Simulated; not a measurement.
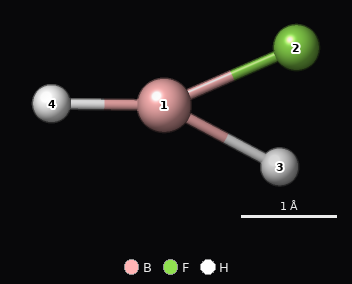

Fig. 1: The input geometry (ball-and-stick view, seen on its broad side; atoms are numbered from 1 in the order of the input). Bond lengths as drawn: B–F 1.52 Å and B–H 1.19 to 1.39 Å.

# Run report: BH2F, geometry relaxation

- system: BH2F
- method: RHF/def2-TZVP

The input holds or restrains some coordinates. It belongs to a series of runs on one base structure; here: pulled along the bonds that form and break, towards end A. Figures and captions count atoms from 1; the log counts them from 0 in places.

Input file
```yaml
crystal:
  periodic: [false, false, false]
  atoms:
    - { symbol: B, position_ang: [0.0, 0.0, 0.0] }
    - { symbol: F, position_ang: [0.8785, 0.0, 1.2404] }
    - { symbol: H, position_ang: [1.3883, 0.0, 0.0683] }
    - { symbol: H, position_ang: [-1.0305, 0.0, -0.595] }
basis:
  gaussian: { orbitals: def2-TZVP }
hamiltonian:
  xc: hf
relax:
  f_tol: 0.15
  max_steps: 25
  restrain:
    - { distance: [1, 2], at: 2.12, k: 30.0 }
    - { distance: [0, 1], at: 1.32, k: 30.0 }
    - { distance: [0, 2], at: 1.19, k: 30.0 }
```

Machine: 1 thread of Arm Neoverse V1, 24 GiB of memory available, shared host.

Command:
```bash
dft run input.yaml --threads 1 --pin off --max-ram 2048MiB --backend cpu --events-out ev --progress --plain --runs-dir out
```

Log
```
The last accepted step is kept in [file] (removed where the run ends without a failure and the disk answers)
Engine: dft, aarch64-unknown-linux-gnu
Functional definition: HF
  exchange = exact_x
  correlation = 0
510 factors; their error is unknown
mean field evaluation 1: about -3404.0922 eV, gradient 2.8e1 eV
mean field evaluation 2: about -3405.1928 eV, gradient 2.3e1 eV
mean field evaluation 4: about -3405.9740 eV, gradient 8.4e-1 eV
mean field evaluation 8: about -3405.9850 eV, gradient 2.6e-2 eV
mean field evaluation 16: about -3406.0428 eV, gradient 1.0e-5 eV
mean field -3406.04279628 eV, -125.1697640645 hartree, gradient 1.0e-5 eV, S^2 0.000000; 0 other end points of the search recorded, 0 dependent functions left out
the calculation of the forces begins
reference -3406.04279628 eV, -125.1697640645 hartree; 8, 8 occupied and 66, 66 virtual orbitals, 510 factors
relax step   1: F+E_penalty+E_count = -3406.04279628 eV  Δ(F+E_penalty+E_count) = +0.000e0 eV  max|allowed force component| = 7.442e0 eV/Å  E_restraint = 11.82999110 eV  max|allowed force component, restraints' pulls added| = 2.954e1 eV/Å  Δτ_max = 0.0000 Å  (37 SCF iters, accepted)
  distance F 1 - H 2 = 1.2782 Å
  distance B 0 - F 1 = 1.5200 Å
  distance B 0 - H 2 = 1.3900 Å
these checks for a lower state are left out or cut short: starts, cluster_reference, orbital_swaps, neighbouring_geometries, increment
510 factors; their error is unknown
mean field -3408.98475556 eV, -125.2778790740 hartree, gradient 1.7e-5 eV, S^2 0.000000; 0 other end points of the search recorded, 0 dependent functions left out
the calculation of the forces begins
reference -3408.98475556 eV, -125.2778790740 hartree; 8, 8 occupied and 66, 66 virtual orbitals, 510 factors
relax step   2: F+E_penalty+E_count = -3408.98475556 eV  Δ(F+E_penalty+E_count) = -2.942e0 eV  max|allowed force component| = 5.624e0 eV/Å  E_restraint = 4.14915723 eV  max|allowed force component, restraints' pulls added| = 1.712e1 eV/Å  Δτ_max = 0.1949 Å  (35 SCF iters, accepted)
  distance F 1 - H 2 = 1.6330 Å
  distance B 0 - F 1 = 1.4921 Å
  distance B 0 - H 2 = 1.2889 Å
these checks for a lower state are left out or cut short: starts, cluster_reference, orbital_swaps, neighbouring_geometries, increment
510 factors; their error is unknown
mean field evaluation 32: about -3411.1202 eV, gradient 1.0e-5 eV
mean field -3411.12022308 eV, -125.3563560577 hartree, gradient 1.0e-5 eV, S^2 0.000000; 0 other end points of the search recorded, 0 dependent functions left out
the calculation of the forces begins
reference -3411.12022308 eV, -125.3563560577 hartree; 8, 8 occupied and 66, 66 virtual orbitals, 510 factors
relax step   3: F+E_penalty+E_count = -3411.12022308 eV  Δ(F+E_penalty+E_count) = -2.135e0 eV  max|allowed force component| = 3.436e0 eV/Å  E_restraint = 1.02490873 eV  max|allowed force component, restraints' pulls added| = 8.602e0 eV/Å  Δτ_max = 0.2000 Å  (34 SCF iters, accepted)
  distance F 1 - H 2 = 1.8614 Å
  distance B 0 - F 1 = 1.3177 Å
  distance B 0 - H 2 = 1.2279 Å
these checks for a lower state are left out or cut short: starts, cluster_reference, orbital_swaps, neighbouring_geometries, increment
510 factors; their error is unknown
mean field -3411.74397435 eV, -125.3792784941 hartree, gradient 9.0e-6 eV, S^2 0.000000; 0 other end points of the search recorded, 0 dependent functions left out
the calculation of the forces begins
reference -3411.74397435 eV, -125.3792784941 hartree; 8, 8 occupied and 66, 66 virtual orbitals, 510 factors
relax step   4: F+E_penalty+E_count = -3411.74397435 eV  Δ(F+E_penalty+E_count) = -6.238e-1 eV  max|allowed force component| = 4.795e-1 eV/Å  E_restraint = 0.00647484 eV  max|allowed force component, restraints' pulls added| = 8.999e-1 eV/Å  Δτ_max = 0.1780 Å  (33 SCF iters, accepted)
  distance F 1 - H 2 = 2.1402 Å
  distance B 0 - F 1 = 1.3159 Å
  distance B 0 - H 2 = 1.1874 Å
these checks for a lower state are left out or cut short: starts, cluster_reference, orbital_swaps, neighbouring_geometries, increment
510 factors; their error is unknown
mean field -3411.74944441 eV, -125.3794795153 hartree, gradient 8.8e-6 eV, S^2 0.000000; 0 other end points of the search recorded, 0 dependent functions left out
the calculation of the forces begins
reference -3411.74944441 eV, -125.3794795153 hartree; 8, 8 occupied and 66, 66 virtual orbitals, 510 factors
relax step   5: F+E_penalty+E_count = -3411.74944441 eV  Δ(F+E_penalty+E_count) = -5.470e-3 eV  max|allowed force component| = 2.409e-1 eV/Å  E_restraint = 0.00273419 eV  max|allowed force component, restraints' pulls added| = 9.848e-2 eV/Å  Δτ_max = 0.0198 Å  (29 SCF iters, accepted)
  distance F 1 - H 2 = 2.1271 Å
  distance B 0 - F 1 = 1.3088 Å
  distance B 0 - H 2 = 1.1874 Å
510 factors; their error is unknown
mean field evaluation 64: about -3411.7494 eV, gradient 1.2e-5 eV
```

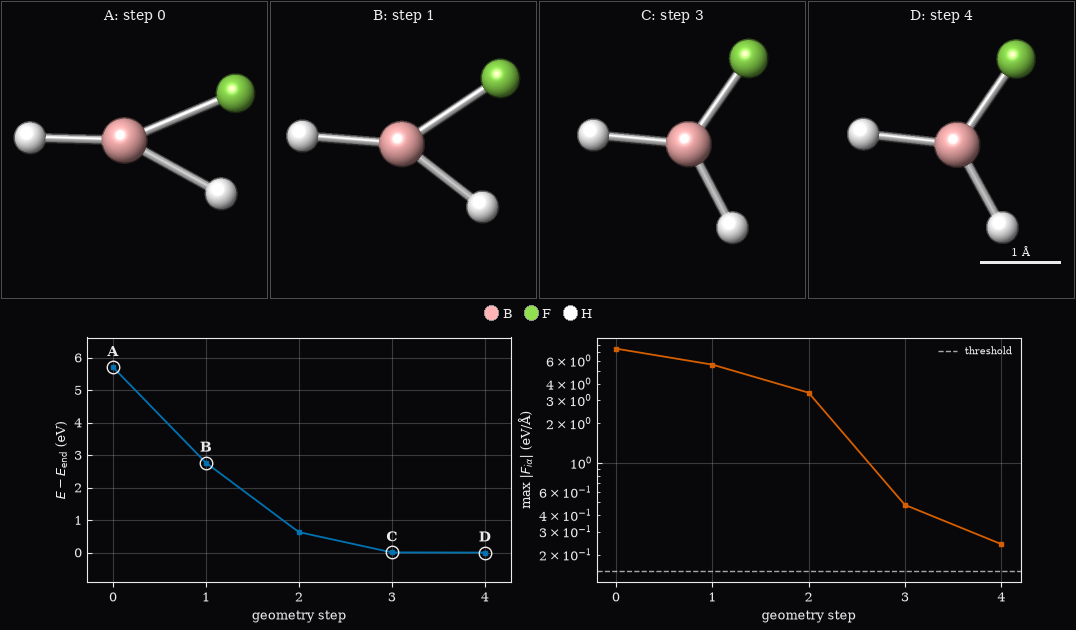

Fig. 2: Frames of the restrained relaxation (ball-and-stick view, seen at a tilt) above the curves, on which the letters mark them (the first geometry is step 0 here and step 1 in the log).

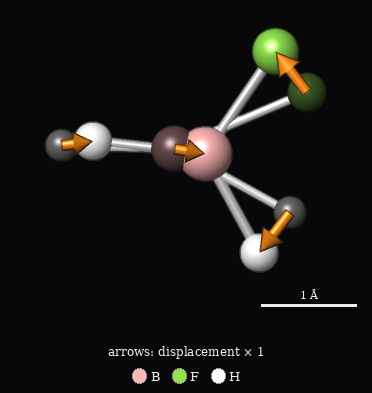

Fig. 3: Start (faint) and end (solid) with the displacements as orange arrows, at true length (ball-and-stick view, seen at a tilt). The two geometries are laid on each other by the best rigid fit. The energy falls by 5.707 eV in 4 geometry steps. The largest force component goes from 7.4 to 0.24 eV/Å. F2 moves most after the best rigid fit: 0.54 Å. Largest moves by element: F 0.54 Å, H 0.53 Å, B 0.33 Å. Distances before and after: B1–F2 1.520 → 1.309 Å, B1–H3 1.390 → 1.187 Å. Among the angles that change: F2–B1–H3 51.9° → 116.8°, F2–B1–H4 155.3° → 118.2°, H3–B1–H4 152.8° → 125.0°. (Atoms are counted from 1 in the order of the input.)

```
mean field -3411.74944441 eV, -125.3794795153 hartree, gradient 8.8e-6 eV, S^2 0.000000; 1 other end points of the search recorded, 0 dependent functions left out
the calculation of the forces begins
reference -3411.74944441 eV, -125.3794795153 hartree; 8, 8 occupied and 66, 66 virtual orbitals, 510 factors
Total energy: -3411.74944441 eV, -125.3794795153 hartree
Atom 0 at     0.303465    -0.000000     0.125542 Å, force     0.089624     0.000000     0.240939 eV/Å
Atom 1 at     0.368516     0.000000     1.432727 Å, force    -0.084607    -0.000000    -0.047764 eV/Å
Atom 2 at     1.335365     0.000000    -0.461919 Å, force    -0.015827    -0.000000    -0.147765 eV/Å
Atom 3 at    -0.771045     0.000000    -0.382650 Å, force     0.010809     0.000000    -0.045410 eV/Å
Dipole moment:    -0.013993    -0.000000    -0.205702 e Å
```

Trajectory as extended XYZ (Å, eV, eV/Å), 5 frames, from step=1 to step=5
```
4
Properties=species:S:1:pos:R:3:forces:R:3 step=1 energy=-3406.04280
B     0.0000    0.0000    0.0000    7.4419   0.0000  -0.1332
F     0.8785    0.0000    1.2404   -5.2427   0.0000   4.5121
H     1.3883    0.0000    0.0683   -1.5970   0.0000  -6.0899
H    -1.0305    0.0000   -0.5950   -0.6022   0.0000   1.7110
4
Properties=species:S:1:pos:R:3:forces:R:3 step=2 energy=-3408.98476
B     0.1119    0.0000    0.0168    5.6236   0.0000   2.7271
F     0.7352    0.0000    1.3726   -4.8951   0.0000  -0.2115
H     1.3933    0.0000   -0.1219   -2.0047   0.0000  -4.0719
H    -1.0041    0.0000   -0.5538    1.2762   0.0000   1.5563
4
Properties=species:S:1:pos:R:3:forces:R:3 step=3 energy=-3411.12022
B     0.2001    0.0000    0.0941    3.4364   0.0000   0.3295
F     0.5353    0.0000    1.3684   -2.3659   0.0000   1.0956
H     1.3636    0.0000   -0.2985   -1.1711   0.0000  -2.0176
H    -0.8627    0.0000   -0.4503    0.1005   0.0000   0.5925
4
Properties=species:S:1:pos:R:3:forces:R:3 step=4 energy=-3411.74397
B     0.3054    0.0000    0.1349   -0.1905   0.0000   0.2414
F     0.3765    0.0000    1.4489   -0.1600   0.0000  -0.4795
H     1.3284    0.0000   -0.4679    0.0332   0.0000  -0.0521
H    -0.7740    0.0000   -0.4022    0.3172   0.0000   0.2902
4
Properties=species:S:1:pos:R:3:forces:R:3 step=5 energy=-3411.74944
B     0.3035    0.0000    0.1255    0.0896   0.0000   0.2409
F     0.3685    0.0000    1.4327   -0.0846   0.0000  -0.0478
H     1.3354    0.0000   -0.4619   -0.0158   0.0000  -0.1478
H    -0.7710    0.0000   -0.3826    0.0108   0.0000  -0.0454
```

Results in brief

| quantity | value |
| --- | --- |
| outcome | converged under the restraints of the input |
| total energy | −3411.7494 eV |
| mean-field energy | −3411.7494 eV |
| largest force (length of the vector) at the end, held atoms and coordinates included | 0.257 eV/Å |
| wall time | 2.6 s |
| peak memory | 0.099 GiB |
